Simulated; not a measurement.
# 1T-MnF2 monolayer in a perpendicular field

What dipole does a perpendicular field induce in the 1T-MnF2 monolayer, and does the gap follow? A positive field points along +c.

Method: plane-wave DFT, PBE-D3(BJ), built-in PAW.

### Step 1. Starting point

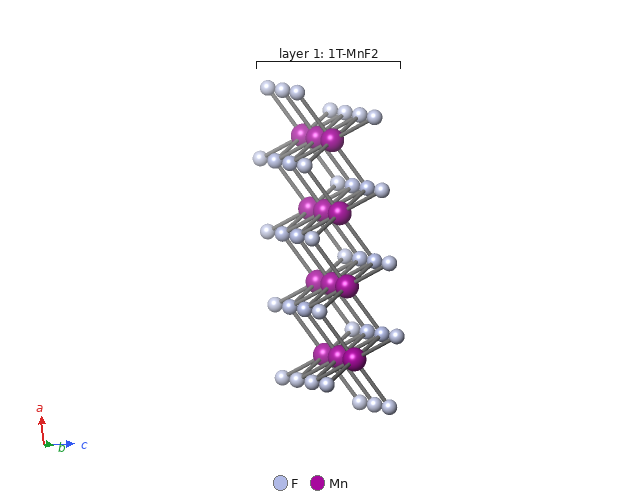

The cell as given, from the side, with the c axis across the page (fluorine light blue, manganese purple). 3×2×1 cells are drawn. Some periodic images of atoms are drawn too.

The cell holds 3 atoms: 2 F and 1 Mn. Its edges and angles: a = 2.659 Å, b = 2.659 Å, c = 20.275 Å, α = 90.0°, β = 90.0°, γ = 120.0°. Vacuum lies along c.

### Step 2. Relaxing the slab

The starting cell is a guess, so the in-plane lattice and the atoms are relaxed first, with the slab cut off from its images along the normal. The program lengthens the vector along the normal by itself, so c and the volume that it reports differ from the typed ones.

Input file input.yaml:

```yaml
crystal:
  lattice:
    - [2.658653, 0.0, 0.0]
    - [-1.3293265, 2.3024610378, 0.0]
    - [0.0, 0.0, 20.2749637288]
  atoms:
    - { symbol: F, position: [0.6666666667, 0.3333333333, 0.4438972183] }
    - { symbol: Mn, position: [0.0, 0.0, 0.5], spin: 4.0 }
    - { symbol: F, position: [0.3333333333, 0.6666666667, 0.5561027817] }
  periodic: [true, true, false]
magnetization:
  spin_polarized: true
kpoints:
  mp_grid: { grid: [12, 12, 1] }
hamiltonian:
  xc: pbe
  dispersion: d3bj
scf:
  occupations: { method: fermi_dirac, width: 0.05 }
  convergence: { dr2_threshold: 1.0e-09 }
relax:
  f_tol: 0.004
  max_steps: 90
  cell: {}
output:
  write_potential: true
  write_density: true
  volumetric_format: npy
```

The run is started by

```console
> dft run input.yaml --threads 2 --pin off --max-ram 3072MiB --backend cpu --events-out ev --progress --plain --runs-dir out
```

Numbers of over 12 decimals in the logs are rounded to 6 here.

The log of the run:

```text
Warning: crystal.periodic: the lattice vector that does not repeat stood 0.000° off the slab's normal, 20.275 Å along it as the deck builds it. The run solves the slab on a vector along the normal, 28.350 Å long, with every atom where it was (on the deck's vector they left 18.00 Å outside them, and the widest stretch free of ions among them is 1.14 Å). A fractional position that the run reports is one of the run's ce [...]
Warning: relax.cell: scf.convergence.dr2_threshold = 1e-9 eV is looser than the 1.99104382658e-10 eV advised for a relaxation that steers and ends on the stress (1e-10 eV for each atom of the cell: 3, times the square of relax.cell.stress_2d_tol = 0.05 N/m over 12.3 Å (the atoms' height at the walk's start and 5 Å past either face), 4.073e-2 GPa, over a crystal's default 0.05). What an SCF threshold leaves in a stress goes as its square root, and in the free energy as the threshold itself, and one threshold admits the most on a small cell: [figures from the program's tests cut] Set scf.convergence.dr2_threshold to 1.99104382658e-10 eV or tighter. [rest of the remark cut]
crystal.periodic: the lattice vector that does not repeat stood 0.000° off the slab's normal, 20.275 Å along it as the deck builds it. The run solves the slab on a vector along the normal, 28.350 Å long, with every atom where it was (on the deck's vector they left 18.00 Å outside them, and the widest stretch free of ions among them is 1.14 Å). A fractional position that the run reports is one of the run's cell, which [...]
Engine: dft, x86_64-unknown-linux-gnu
Pseudopotentials: kind: paw
Pseudopotential: F, paw, valence charge 7, recommended cutoff 420 eV (normal), F.paw
Pseudopotential: Mn, paw, valence charge 15, recommended cutoff 420 eV (normal), Mn.paw
Functional definition: PBE
  parameter kappa = 0.804
  parameter beta = 0.066725
  exchange = pbe_x(kappa = kappa, mu = beta*pi^2/3)
  correlation = pbe_c(beta = beta)
Crystal: 3 atoms, lattice volume = 173.543 Å³
Basis set: ecut = 420 eV, 3461 PW (Γ), exchange–correlation on 36×36×384 points (8 copies of the dense FFT grid, shifted against one another)
Bands: 21, of which v1, the nominal top of the filled ones, is band 15 counted from 1 (14 counted from 0)
Symmetry: 12 space group operations
Space group: P-3m1 (ITA 164), of the structure as read, at distance tolerance 5.6e-5 Å
Magnetic group: BNS 164.85 (UNI 1315), of the structure as read, at distance tolerance 5.6e-5 Å
k-points: 19 of 144
Non-local potential: F, projectors of the file, l = 0: 2, l = 1: 2, l = 2: 1
Non-local potential: Mn, projectors of the file, l = 0: 3, l = 1: 2, l = 2: 3, l = 3: 1
PAW form: soft (Blöchl's): semilocal exchange-correlation on the pseudo side does not see the compensation charge
PAW one-centre angular grid: F, 110 points (default); XC on 64 Gauss nodes
PAW one-centre angular grid: Mn, 590 points (default); XC on 64 Gauss nodes
Initial density: superposition of atomic densities (neutral atoms: chi_scale 0, normalization atom)
Starting moments: Σ|m| = 4 μB on 1 of 3 sites
Initial wavefunctions: pseudopotential atomic-orbital guess
Functional: x = pbe(κ = 0.804, μ = 0.219515), c = pbe(β = 0.066725)
SCF iter   1: F=—  HF=-5513.414148 eV  |F-HF|=—  |Δ(HF+E_count)|=         —  Δρ=3.24e-2 (↑3.24e-2 ↓2.08e-2)  dr2=2.87e0  dr2_m=2.52e-1  M=4.215 μB ∫|m|=4.215 μB  β_m=0.30  ethr=3.10e-3  ⟨swp⟩=13.4  Hψ=6666  notcnv=0
Mixer restart at iter 1: flushing history
preconditioner: auto → LDOS  [metal: Δε(μ)=0.019 eV  Ē_g=16.997 eV  σ=0.050 eV  W_gap=0.10  n_scr=18 (ndim 8)  ℏωp=12.9 eV  f_vac=0.812  D(μ)=5.06/eV (n_scr^D=20)]
spin=Collinear: LDOS preconditioning applied to the charge; magnetization (m = ρ↑ − ρ↓) channel mixes plain (no charge-response kernel on spin).
SCF iter   2: F=—  HF=-5513.955000 eV  |F-HF|=—  |Δ(HF+E_count)|=   5.41e-1  Δρ=1.92e-2 (↑1.92e-2 ↓1.46e-2)  dr2=1.48e0  dr2_m=4.84e-2  M=4.124 μB ∫|m|=4.124 μB  β_m=0.39  ethr=3.10e-3  ⟨swp⟩=4.3  Hψ=2121  notcnv=0  defer=62
SCF iter   3: F=—  HF=-5514.460820 eV  |F-HF|=—  |Δ(HF+E_count)|=   5.06e-1  Δρ=1.51e-2 (↑1.51e-2 ↓1.04e-2)  dr2=9.55e-1  dr2_m=1.42e-2  M=4.056 μB ∫|m|=4.057 μB  β_m=0.52  ethr=3.10e-3  ⟨swp⟩=4.9  Hψ=1816  notcnv=0  defer=62
SCF iter   4: F=—  HF=-5514.214082 eV  |F-HF|=—  |Δ(HF+E_count)|=   2.47e-1  Δρ=8.61e-3 (↑8.61e-3 ↓5.28e-3)  dr2=2.98e-1  dr2_m=5.83e-3  M=4.009 μB ∫|m|=4.010 μB  β_m=0.71  ethr=3.10e-3  ⟨swp⟩=3.4  Hψ=1438  notcnv=0  defer=62
SCF iter   5: F=—  HF=-5514.223474 eV  |F-HF|=—  |Δ(HF+E_count)|=         —  Δρ=3.77e-3 (↑3.77e-3 ↓1.78e-3)  dr2=1.24e-2  dr2_m=8.20e-3  M=4.050 μB ∫|m|=4.051 μB  β_m=0.71  ethr=1.03e-3  ⟨swp⟩=4.6  Hψ=1996  notcnv=0  defer=61
SCF iter   6: F=—  HF=-5514.222656 eV  |F-HF|=—  |Δ(HF+E_count)|=   8.18e-4  Δρ=7.61e-4 (↑7.61e-4 ↓5.73e-4)  dr2=9.88e-4  dr2_m=1.79e-4  M=4.013 μB ∫|m|=4.015 μB  β_m=0.74  ethr=4.27e-5  ⟨swp⟩=3.7  Hψ=2166  notcnv=0  defer=60
SCF iter   7: F=—  HF=-5514.222952 eV  |F-HF|=—  |Δ(HF+E_count)|=   2.96e-4  Δρ=7.77e-4 (↑7.77e-4 ↓6.79e-4)  dr2=6.56e-5  dr2_m=7.58e-4  M=3.981 μB ∫|m|=3.983 μB  β_m=0.52  ethr=3.41e-6  ⟨swp⟩=3.1  Hψ=1914  notcnv=0  defer=60
SCF iter   8: F=—  HF=-5514.222866 eV  |F-HF|=—  |Δ(HF+E_count)|=   8.63e-5  Δρ=2.95e-4 (↑2.66e-4 ↓2.95e-4)  dr2=1.18e-4  dr2_m=5.55e-5  M=3.971 μB ∫|m|=3.972 μB  β_m=0.67  ethr=2.26e-7  ⟨swp⟩=3.6  Hψ=2005  notcnv=0  defer=60
SCF iter   9: F=—  HF=-5514.223031 eV  |F-HF|=—  |Δ(HF+E_count)|=   1.65e-4  Δρ=3.89e-4 (↑3.89e-4 ↓2.49e-4)  dr2=4.66e-5  dr2_m=1.48e-4  M=3.949 μB ∫|m|=3.951 μB  β_m=0.72  ethr=2.26e-7  ⟨swp⟩=2.6  Hψ=1550  notcnv=0  defer=60
SCF iter  10: F=—  HF=-5514.223032 eV  |F-HF|=—  |Δ(HF+E_count)|=   6.71e-7  Δρ=7.79e-5 (↑7.79e-5 ↓5.20e-5)  dr2=1.56e-6  dr2_m=6.15e-6  M=3.953 μB ∫|m|=3.955 μB  β_m=0.80  ethr=1.61e-7  ⟨swp⟩=3.3  Hψ=1776  notcnv=0  defer=60
SCF iter  11: F=—  HF=-5514.223005 eV  |F-HF|=—  |Δ(HF+E_count)|=   2.66e-5  Δρ=5.22e-6 (↑5.22e-6 ↓4.46e-6)  dr2=5.21e-8  dr2_m=1.73e-8  M=3.955 μB ∫|m|=3.956 μB  β_m=0.90  ethr=5.38e-9  ⟨swp⟩=3.2  Hψ=1681  notcnv=0  defer=60
SCF iter  12: F=—  HF=-5514.223005 eV  |F-HF|=—  |Δ(HF+E_count)|=   1.61e-7  Δρ=3.02e-6 (↑3.02e-6 ↓2.48e-6)  dr2=1.86e-9  dr2_m=1.08e-8  M=3.955 μB ∫|m|=3.956 μB  β_m=0.88  ethr=1.80e-10  ⟨swp⟩=4.3  Hψ=1992  notcnv=0  defer=60
SCF iter  13: F=—  HF=-5514.223005 eV  |F-HF|=—  |Δ(HF+E_count)|=   3.67e-9  Δρ=9.34e-7 (↑9.34e-7 ↓7.08e-7)  dr2=1.60e-10  dr2_m=9.99e-10  M=3.955 μB ∫|m|=3.956 μB  β_m=0.94  ethr=6.42e-12  ⟨swp⟩=3.1  Hψ=1634  notcnv=0  defer=60
[...]
relax step  16: F+E_penalty+E_count = -5517.00457324 eV  Δ(F+E_penalty+E_count) = +1.137e-4 eV  max|allowed force component| = 5.506e-5 eV/Å  Δτ_max = 0.0043 Å  P = +0.004 N/m  Ω = 270.749 Å³  energy of the carried Pulay correction = -5.375e-3 eV  fix = [c, alpha, beta]  reactions: c +0.000 N/m  (7 SCF iters, accepted)
relax step  17: F+E_penalty+E_count = -5517.01037069 eV  Δ(F+E_penalty+E_count) = -5.797e-3 eV  max|allowed force component| = 3.815e-5 eV/Å  Δτ_max = 0.0000 Å  P = +0.053 N/m  Ω = 270.749 Å³  fix = [c, alpha, beta]  reactions: c +0.000 N/m  stress off target by 5.26e-2 N/m on what of the cell is left free  SCF on the basis re-selected at this cell (its energy is not comparable with the rows above)  (7 SCF iters)
relax step  18: F+E_penalty+E_count = -5517.01016442 eV  Δ(F+E_penalty+E_count) = +2.063e-4 eV  max|allowed force component| = 5.612e-6 eV/Å  Δτ_max = 0.0014 Å  P = +0.002 N/m  Ω = 271.149 Å³  energy of the carried Pulay correction = -2.300e-4 eV  fix = [c, alpha, beta]  reactions: c +0.000 N/m  (7 SCF iters, accepted)
iter 1 solved again at ethr=3.01e-7 eV; its pass at ethr=3.10e-3 eV (dr2=8.72e-5 eV) is discarded
SCF iter   1: F=—  HF=-5517.010344 eV  |F-HF|=—  |Δ(HF+E_count)|=         —  Δρ=4.39e-6 (↑4.39e-6 ↓4.32e-6)  dr2=3.51e-8  dr2_m=6.12e-10  M=5.000 μB ∫|m|=5.001 μB  β_m=0.65  ethr=3.01e-7  ⟨swp⟩=4.8  Hψ=8116  notcnv=0
eigensolver tolerance schedule: the retry pair's looser diagonalisation over-reported the residual by 2481.35 of it (diagonalisation noise at 0.32 of the residual, at the tolerance the schedule requests for it); recorded, not acted on — ethr = c·dr2/N_el stays at c = 1.0e-1
preconditioner: auto → none  [insulator: Δε(μ)=2.321 eV  Ē_g=13.361 eV  σ=0.050 eV  W_gap=1.00  n_scr=16 (ndim 8)  ℏωp=10.3 eV  f_vac=0.835  D(μ)=0.00/eV (n_scr^D=0)  ε∞_Penn≈1.6]
SCF iter   2: F=—  HF=-5517.010383 eV  |F-HF|=—  |Δ(HF+E_count)|=   3.87e-5  Δρ=3.02e-6 (↑3.02e-6 ↓2.61e-6)  dr2=5.08e-8  dr2_m=7.26e-10  M=5.000 μB ∫|m|=5.001 μB  β_m=0.30  ethr=1.21e-10  ⟨swp⟩=4.5  Hψ=2095  notcnv=0
SCF iter   3: F=—  HF=-5517.010378 eV  |F-HF|=—  |Δ(HF+E_count)|=   4.63e-6  Δρ=1.71e-6 (↑1.71e-6 ↓1.62e-6)  dr2=3.62e-9  dr2_m=2.16e-10  M=5.000 μB ∫|m|=5.001 μB  β_m=0.64  ethr=1.21e-10  ⟨swp⟩=2.1  Hψ=1167  notcnv=0
SCF iter   4: F=—  HF=-5517.010394 eV  |F-HF|=—  |Δ(HF+E_count)|=   1.62e-5  Δρ=2.07e-7 (↑1.77e-7 ↓2.07e-7)  dr2=2.05e-10  dr2_m=3.08e-11  M=5.000 μB ∫|m|=5.001 μB  β_m=0.63  ethr=1.25e-11  ⟨swp⟩=3.4  Hψ=1722  notcnv=0
iter 5 met the thresholds in force, and the SCF goes on: an eigenvalue changes by 9.62 meV, over its tolerance of 0.05 meV (output.eigenvalues, Limitations)
SCF iter   5: F=-5517.010395 eV  HF=-5517.010394 eV  |F-HF|=1.22e-7  |Δ(HF+E_count)|=   1.67e-8  Δρ=8.66e-8 (↑6.46e-8 ↓8.66e-8)  dr2=1.64e-11  dr2_m=5.30e-12  M=5.000 μB ∫|m|=5.001 μB  β_m=0.72  ethr=1.00e-12  ⟨swp⟩=11.4  Hψ=5462  notcnv=0
iter 6 met the thresholds in force, and the SCF goes on: an eigenvalue changes by 0.06 meV, over its tolerance of 0.05 meV (output.eigenvalues, Limitations)
SCF iter   6: F=-5517.010395 eV  HF=-5517.010395 eV  |F-HF|=5.93e-10  |Δ(HF+E_count)|=   1.21e-7  Δρ=4.20e-8 (↑4.20e-8 ↓1.83e-8)  dr2=3.51e-12  dr2_m=1.30e-12  M=5.000 μB ∫|m|=5.001 μB  β_m=1.00  ethr=1.00e-12  ⟨swp⟩=8.5  Hψ=4400  notcnv=0
Mixer restart at iter 6: flushing history
SCF iter   7: F=-5517.010395 eV  HF=-5517.010395 eV  |F-HF|=2.64e-11  |Δ(HF+E_count)|=  6.51e-10  Δρ=4.37e-8 (↑4.37e-8 ↓1.57e-8)  dr2=6.10e-12  dr2_m=5.31e-13  M=5.000 μB ∫|m|=5.001 μB  ethr=1.00e-12  ⟨swp⟩=6.8  Hψ=4164  notcnv=0
SCF 19 converged in 7 iterations: F = -5517.010395 eV  dr2 = 6.10e-12
relax step  19: F+E_penalty+E_count = -5517.01039457 eV  Δ(F+E_penalty+E_count) = -2.301e-4 eV  max|allowed force component| = 4.258e-6 eV/Å  Δτ_max = 0.0000 Å  P = +0.003 N/m  Ω = 271.149 Å³  fix = [c, alpha, beta]  reactions: c +0.000 N/m  stress off target by 3.33e-3 N/m on what of the cell is left free  SCF on the basis re-selected at this cell (its energy is not comparable with the rows above)  (7 SCF iters)
basis re-selected at this cell: Δ(F+E_penalty+E_count) = -2.301e-4 eV, ΔP = +0.002 N/m vs the last step (what re-selecting the basis moved, of the pressure what is left beyond the Pulay correction that the steps carried, after the strain that the cell walked since its last selection, with what the two solves' SCF thresholds leave and, on support functions, any second-order correction that the steps lacked; it is no m [...]
WARN: The output density's exchange-correlation potential varies sharply where the density is thin. Do not read a vacuum level from v_tot or v_xc, or from such a field of the output density. On a cell that repeats whose density bears no net charge and no dipole along the vacuum's axis use v_es (v_loc + v_h of the components); under efield.dipole_correction with no amplitude use v_es + v_field, which holds any externa [...]
SCF converged after 7 iterations
an eigenvalue changed by more than its tolerance at an iteration that met the thresholds in force, so the SCF went on 2 times, its first undamped step at iteration 6: the last check found none over its tolerance
Magnetization: 5.0000 μB (17.0000 up, 12.0000 down)
Absolute magnetization: 5.0006 μB (∫|ρ↑−ρ↓|, with the PAW one-centre terms)
Spin contamination: 0.0034 ħ² per cell (⟨S²⟩ above its minimum at these occupations)
Per-site moments (μB) at R_I (Å): [(0.104691, 0.886810), (4.218885, 0.886810), (0.104691, 0.886810)]
Free energy (F): -5517.010395 eV
Harris-Foulkes:  -5517.010395 eV  (|F-HF|=2.64e-11)
Internal energy: -5517.010395 eV  (E = F + TS)
E sigma→0 (E₀):  -5517.010395 eV
Fermi energy:    -4.572313 eV
--- Per-component energies (eV) ---
  E_band       = -767.676873
  E_kinetic    = 710.270645
  E_local      = -52485.118902  (includes V_loc(G=0)·N_el)
  E_nonlocal   = 403.701152
  E_hartree    = 25696.492041
  E_xc         = -268.965191
  E_vxc        = -344.165767  (∫ρ·V_xc dr)
  E_paw        = -1710.657884  (= ΣΔE_a)
  E_vpaw       = -445.351893  (= ΣTr[D̂ρ^β])
  E_aug_tail   = 0.004074  (compensation charges beyond the density's cutoff)
  E_ewald      = 22137.512491
  E_disp       = -0.248820  (pairwise vdW)
  E_smearing   = -0.000000  (= −TS)
  E_closure    = 0.000000  (closes the sum)
  Σ components = -5517.010395   (vs F -5517.010395, Δ=0.00e0)
--- Forces (eV/Å), atoms counted from 1 ---
  atom   1  F      0.00000000    -0.00000000    -0.00000426
  atom   2  Mn     0.00000000     0.00000000     0.00000000
  atom   3  F      0.00000000     0.00000000     0.00000426
  max |Σ_I F_I| component: 2.31e-18 eV/Å
--- 2D stress c σ (N/m, compression-positive) ---
        0.003334       0.000000      -0.000000
       -0.000000       0.003334      -0.000000
       -0.000000      -0.000000       0.000000
  P = ½ c Tr σ = 0.0033 N/m
--- Band table (eV; the first three rows and the last of 38) ---
  k-point 0 ↑: bands = [... 11 lower, -10.0018, -7.6160, -7.6160, -7.0841, -5.7421, -5.7421, -3.4218, -1.1609 (-1.1609°), ... 2 higher]
  k-point 1 ↑: bands = [... 11 lower, -9.9648, -7.5860, -7.5718, -7.0936, -5.8317, -5.7647, -3.2100, -1.0090 (-1.0091°), ... 2 higher]
  k-point 2 ↑: bands = [... 11 lower, -9.8918, -7.5272, -7.4681, -7.1346, -6.0445, -5.8195, -2.6183, -0.5892 (-0.5892°), ... 2 higher]
  k-point 18 ↓: bands = [... 11 lower, -10.0601, -3.1746, -2.9156, -2.9156, -2.1654, -2.1654, 3.4611, 3.9508, ... 2 higher]
  ° read free of the cell's end (the report's vacuum.weakly_bound_levels)
--- Relaxed structure (15 steps of the walk, 14 accepted, 4 SCFs on fresh bases) ---
  F+E_penalty+E_count = -5517.01039457 eV   max|allowed force component| = 4.258e-6 eV/Å   (the final SCF, on the basis selected at the relaxed cell)
  cell:  # Å, volume = 271.1495 Å³
    - [3.323250, 0, 0]
    - [-1.661625, 2.878019, 0]
    - [0, 0, 28.349927]
  atoms:
    - { symbol: F, position: [0.666667, 0.333333, 0.323376] }
    - { symbol: Mn, position: [0, 0, 0.357584] }
    - { symbol: F, position: [0.333333, 0.666667, 0.391792] }
```

Wall time 3 min (2 threads of AMD EPYC 7R43, shared host); peak memory 0.65 GiB; 5.4 min of CPU time.

Step by step:

```tsv
step	energy less that of the first step (eV)	largest force component (eV/Å)	volume (Å³)
1	0.0000	3.6409	173.54
2	-1.2321	1.8406	190.24
3	-1.8982	0.3642	208.36
4	-2.0672	0.0782	226.99
5	-2.0675	0.0400	227.80
6	-2.0676	0.0026	227.83
7*	-2.3974	0.0176	227.83
8	-2.6823	0.1296	248.15
9	-2.6906	0.0330	269.33
10	-2.7103	0.0044	262.34
11	-2.7096	0.0001	262.84
12*	-2.7777	0.0007	262.84
13	-2.7825	0.0093	268.06
14	-2.7817	0.0242	270.48
15	-2.7812	0.0243	271.11
16	-2.7816	0.0001	270.75
17*	-2.7874	0.0000	270.75
18	-2.7872	0.0000	271.15
19*	-2.7874	0.0000	271.15
```

Relaxation steps marked * repeat the geometry before them on a plane-wave basis chosen anew for their cell, so energy and pressure can jump there. Relaxation step 15 was tried and not accepted.

The run keeps the 12 symmetry operations that it works with, so distortions that break them were not tested.

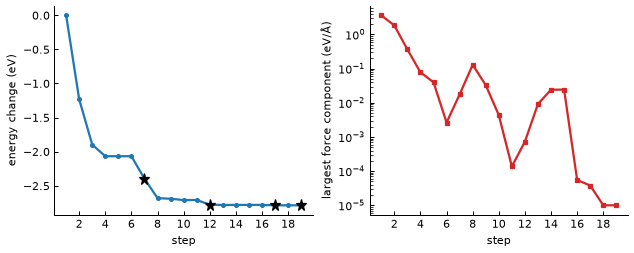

Energy and largest force along the relaxation. Stars mark steps on a basis chosen anew.

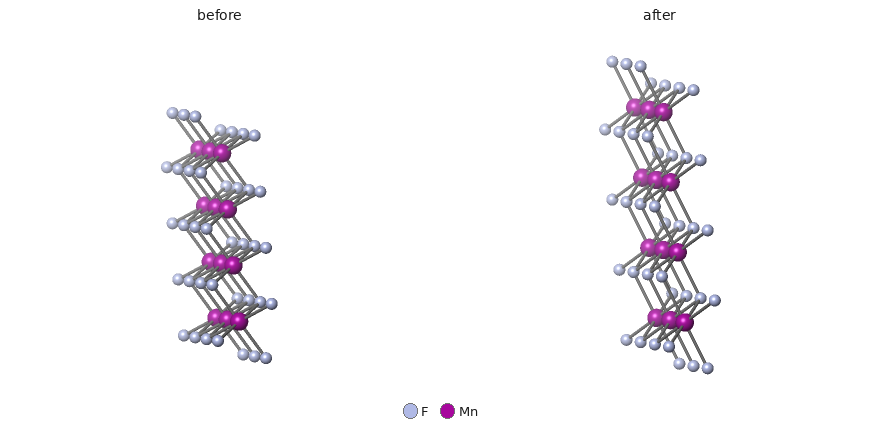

The structure before and after the relaxation, drawn at the same scale.

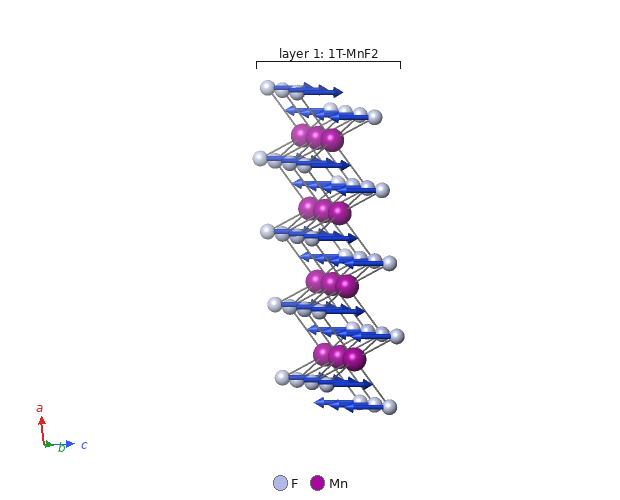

Displacements in the relaxation, exaggerated, measured against the changing cell; the longest in the cell stands for 0.17 Å. 3×2×1 cells are drawn. Some periodic images of atoms are drawn too.

```tsv
cell as run	before	after	change
a (Å)	2.659	3.323	+25.0 %
b (Å)	2.659	3.323	+25.0 %
```

The atoms that moved most (Å, along periodic axes as changes of fractional coordinates times the final cell, across vacuum about the mean position):

```tsv
atom	dx	dy	dz	length
F3	0.000	0.000	-0.168	0.168
F1	0.000	0.000	0.168	0.168
```

The relaxed structure:

```xyz
3
Lattice="3.3233 0.0000 0.0000 -1.6616 2.8780 0.0000 0.0000 0.0000 28.3499" Properties=species:S:1:pos:R:3
F     1.6616    0.9593    9.1677
Mn    0.0000    0.0000   10.1375
F     0.0000    1.9187   11.1073
```

This step gave:

```
total moment      : 5.000 μB
site moments      : 0.1047, 4.219, 0.1047 μB
gap on the k-mesh : 2.320 eV
```

Site moment by atom:

```tsv
atom	site moment (μB)
F1	0.10
Mn2	4.22
F3	0.10
```

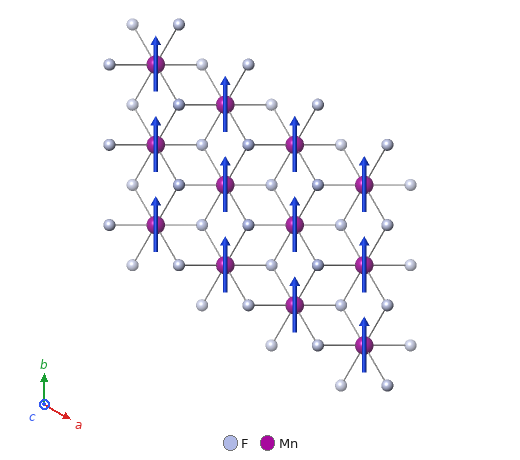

Site moment as arrows, the longest 4.22 μB. Up and down stand for the sign. Arrows give size and sign along the axis of quantisation, drawn up and down the page. 3×2×1 cells are drawn. Some periodic images of atoms are drawn too.

The lattice constant a goes from 2.659 to 3.323 Å.

(Continued in part 2 of 3.)

[Logs are printed without paths, hosts, clocks, repeated set-up lines and the standing remarks that a program may print on its own settings, such as how far it seeks lower states.]

[Hosts, paths, dates, database ids (printed as entryN), source tags and the programs' standing remarks are cut or masked in the printed files.]

[Maps of the electrostatic potential energy from the program leave out the sawtooth potential of an applied field or a dipole correction, so their vacuum need not be flat; planar profiles and work functions include it.]
